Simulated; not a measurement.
# A vibronic line shape

A model of a colour centre with displaced harmonic modes; the modes are chosen for illustration and stand for no material. The left panel shows three vibrations and how strongly an electronic transition excites each, the right one the spectrum that follows at 400 K. The transition without any vibration lies at 1.875 eV (dashed).

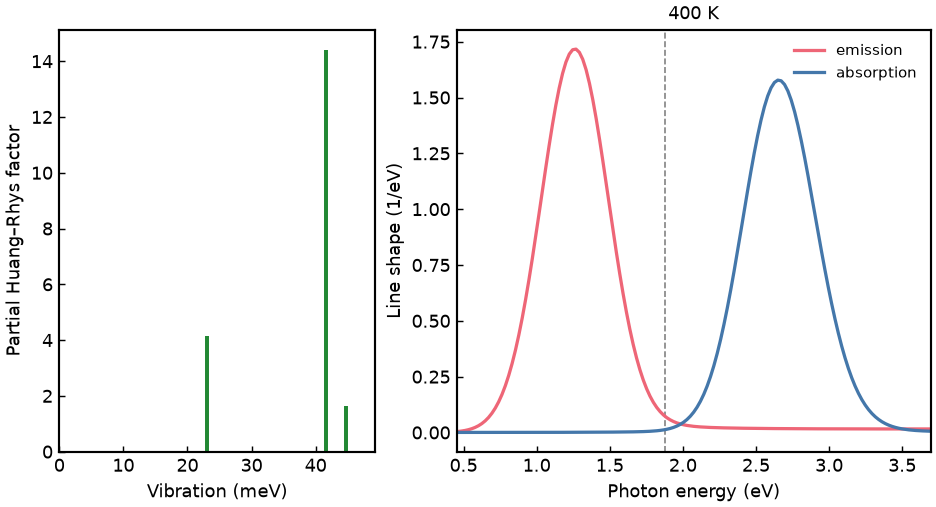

The Huang–Rhys factors add up to 20.18, the mean number of quanta that the transition leaves behind at low temperature. The mode at 41.6 meV carries the largest part of the relaxation energy, which is 0.77 eV in all. At absolute zero the zero-phonon line has a share exp(−20.18) = 1.7 × 10⁻⁹ of the line shape, before the factor of the photon energy that emission and absorption add, so the spectrum is all sideband. Emission peaks at 1.269 eV and absorption at 2.649 eV, on either side of the zero-phonon line.

Unless a measurement is named, the values are calculated.

Measured cost: 0.23 s on 1 thread of Arm Neoverse N1, shared host (sum-sidebands (post-processing)).
